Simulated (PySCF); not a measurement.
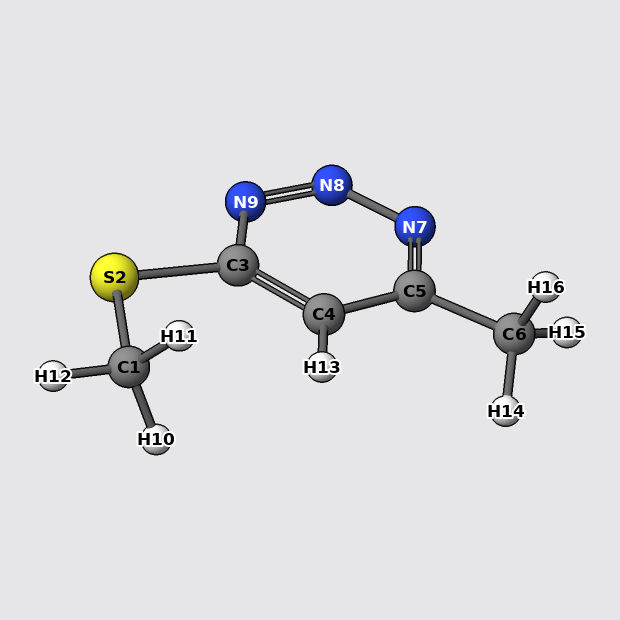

The questions are on isotropic NMR shieldings of the N atoms. Geometry: an end point of a reaction path computed with GFN2-xTB. Properties computed with GIAO PBE0/pcSseg-1 NMR shielding, non-relativistic, gas phase (PySCF 2.14.0).

List the isotropic NMR shieldings of the N atoms.

```json
{"atom": "N7", "σ (ppm)": "−143.2"}
{"atom": "N8", "σ (ppm)": "−262.2"}
{"atom": "N9", "σ (ppm)": "−149.1"}
```

The PBE0/pcSseg-1 NMR shielding run behind this (16 atoms in its input) took 24 s on one thread of AMD EPYC 7B13, with a peak memory of 0.88 GiB. The host was shared, so the time is rough.
